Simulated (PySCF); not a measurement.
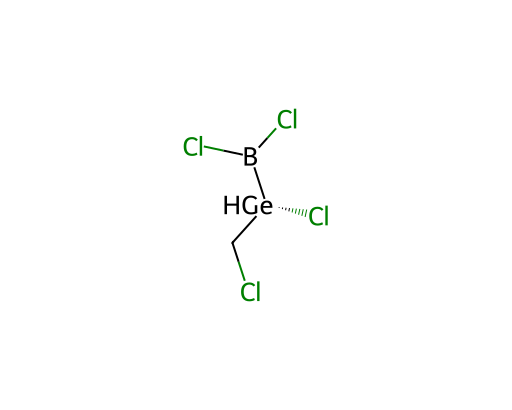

2D structure.

Give its SMILES.

Answer. Cl[CH2][Ge@@H]([Cl])[B](Cl)Cl

What is the molecular formula?

Answer. CH3BCl4Ge.

An optimisation with GFN2-xTB gave a structure of which point group?

Answer. C1.

More results for the same structure follow; atom numbers are the same in all pictures, views and colours differ. Computed geometry: GFN2-xTB optimisation. No frequency run is at hand to confirm it as a minimum.

## Geometry

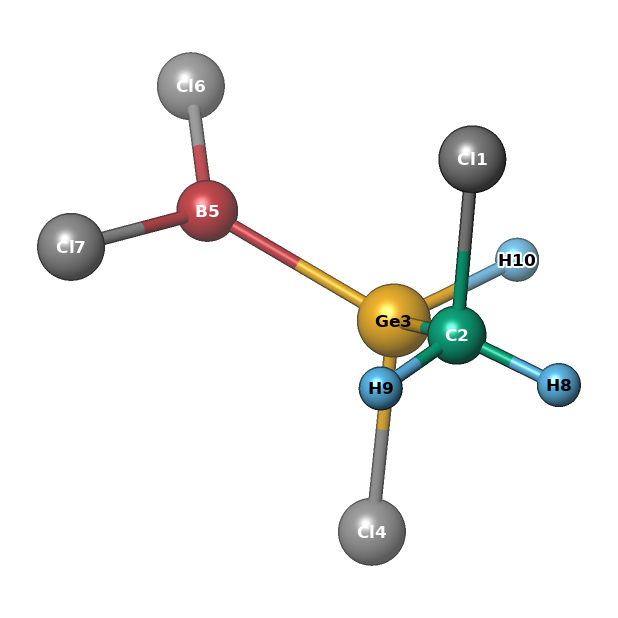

Ge3 lies behind C2. The molecule seen a little off the C2–Ge3 bond, C2 in front. Distant atoms are faded towards the background colour. No frequency run is at hand to confirm it as a minimum.

What is the torsion angle Cl1–C2–Ge3–Cl4? The sign is positive where the front bond must turn clockwise to cover the back bond.

Answer. −179°, antiperiplanar (anti). The bonds about C2–Ge3 are staggered.

## Dipole moment

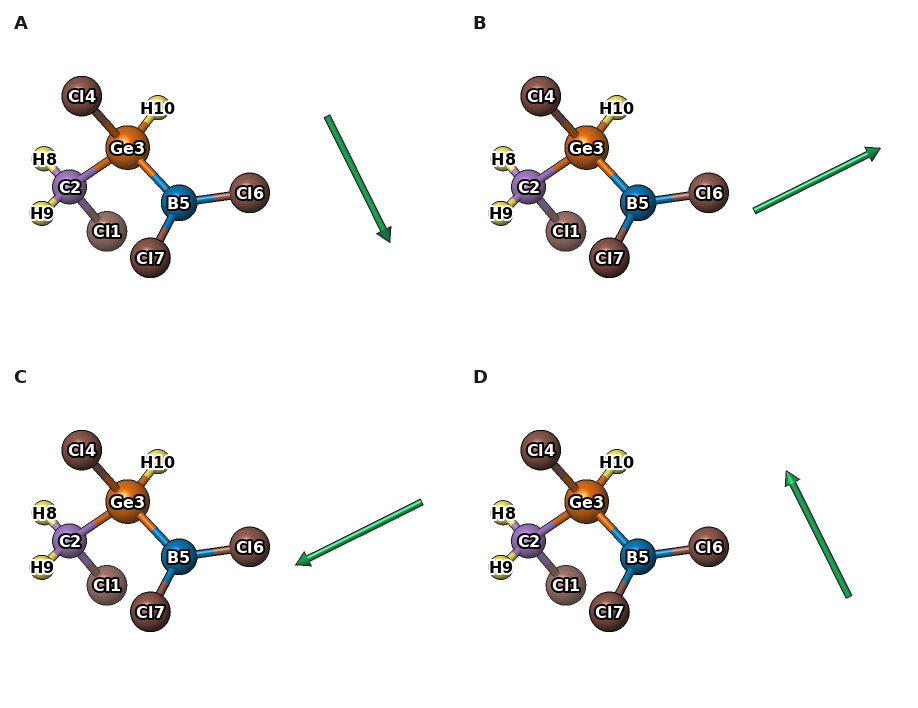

The same molecule four times, each with an arrow. No frequency run is at hand to confirm it as a minimum. Properties computed with B3LYP/pcJ-1 (pcSseg-1 on Ge), gas phase (PySCF 2.14.0).

Which arrow points along the dipole moment, from the negative to the positive end?

Answer. A. The dipole moment is 0.36 D; it points from the side of Cl4 to the side of Cl7 (the outermost atoms at the two ends).

## Spin–spin coupling

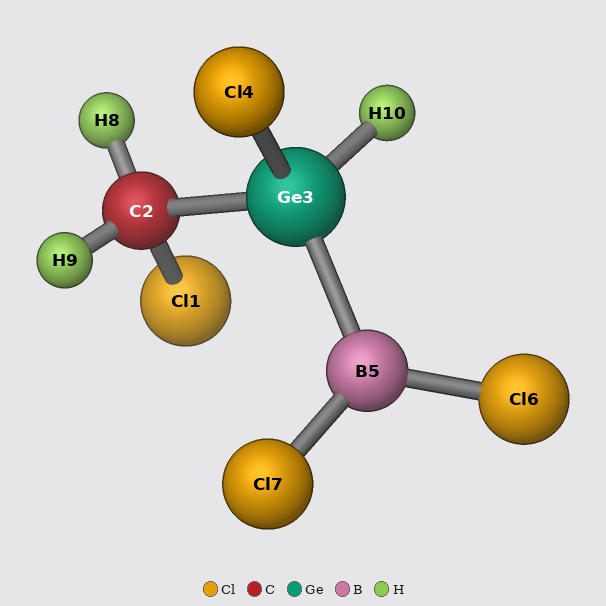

No frequency run is at hand to confirm it as a minimum. Method: B3LYP/pcJ-1 (pcSseg-1 on Ge) indirect spin-spin coupling, non-relativistic, gas phase (PySCF 2.14.0). Isotopes: 11B, 13C, 1H.

Give the spin–spin coupling constants of these pairs, with the number of bonds between them: C2/B5, B5/H10, B5/H9, B5/H8.

```
   pair  bonds apart  J (Hz)
 C2, B5            2     7.5
B5, H10            2    25.2
 B5, H9            3    −0.6
 B5, H8            3     5.6
```

## Quadrupole coupling

No frequency run is at hand to confirm it as a minimum. Electric field gradients from the ground-state density, B3LYP/pcJ-1 (pcSseg-1 on Ge) (PySCF 2.14.0), non-relativistic apart from any core potentials.

Give the largest field-gradient component, the quadrupole coupling constant and the asymmetry for 35Cl at Cl1 (Q = −81.7 mb), 73Ge at Ge3 (Q = −196 mb), 35Cl at Cl4 (Q = −81.7 mb), 11B at B5 (Q = 40.59 mb), 35Cl at Cl6 (Q = −81.7 mb), 35Cl at Cl7 (Q = −81.7 mb).

```
atom  V_zz (a.u.)  e²qQ/h (MHz)     η
 Cl1        3.908         −75.0  0.06
 Ge3        1.880         −86.6  0.47
 Cl4        2.379         −45.7  0.05
  B5        0.340          3.24  0.46
 Cl6        1.886         −36.2  0.90
 Cl7        1.895         −36.4  0.85
```

The geometry is semi-empirical. Around B, Ge such bond lengths and angles can be off by a tenth of an ångström or more and by several degrees, and values that hang on the shape move with them.

The PySCF run behind this (10 atoms in its input) took 68 s of wall time on one thread of Arm Neoverse V2, with a peak memory of 1 GiB. The host was shared with other jobs, which can slow a run.
